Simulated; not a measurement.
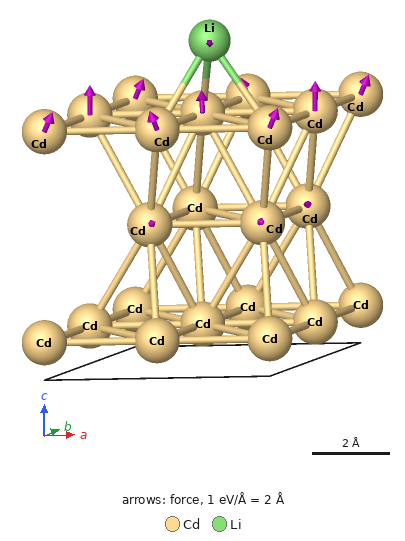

Starting geometry of a slab of composition LiCd12 with the computed forces as purple arrows. Style: ball-and-stick. Shown: the cell of the calculation, outlined in the plane, without the vacuum, slightly off an axis.

It is Li on Cd(0001), set down by a guess. The run was meant to prepare an end point of a later path (adatom hop) calculation, from a guessed geometry; whether the relaxed structure still is that end point isn't judged here. 4 atoms are held fixed.

Method: DFT PBE, scalar-relativistic, plane waves, PAW. (plane-wave cutoff 420 eV; k-point mesh 3 × 3 × 1; occupations gaussian; smearing width 0.05 eV; no spin polarisation; atoms relaxed in a fixed cell; force threshold 0.03 eV/Å; at most 60 steps)

Q: Is this structure relaxed? If not, where do the atoms go?

A: It isn't relaxed: the largest force vector, on a Cd atom, is 0.40 eV/Å. The final displacements follow the starting forces only in part (cosine between the two patterns 0.61). The atom that moves furthest is the Li atom (1.66 Å at 80° to the normal (+c side)). By element the largest moves are Li 1.66 Å, Cd 1.17 Å. The cell doesn't change. Near-neighbour distances that change, for instance: Cd–Li 5.047 → 3.289 Å, Cd–Li 5.030 → 3.282 Å, Cd–Cd 3.295 → 4.106 Å, Cd–Li 4.058 → 3.248 Å. Among the angles between lasting bonds that change: Cd–Cd–Cd 180.0° → 135.9°, Cd–Cd–Cd 60.0° → 62.9°, Cd–Cd–Cd 120.0° → 117.2°. The energy falls by 0.548 eV per cell of the calculation in 19 accepted moves (20 points after the start). Largest force component: 0.4 eV/Å at the start, 0.0059 eV/Å at the end. 1 step only repeated the SCF at the same geometry.

Limits of the set-up: the periodic images lie only 6.0 Å apart, so the values are limited by the cell's size.

The PBE relaxation behind this (13 atoms in its input) took 3.2 min of wall time on 4 threads of Arm Neoverse V1, with a peak memory of 1.7 GiB. The command was `dft run input.yaml --threads 4 --pin off --max-ram 10240MiB --backend cpu --events-out ev --progress --plain --runs-dir out`. The host was shared with other jobs. The program was a development build.
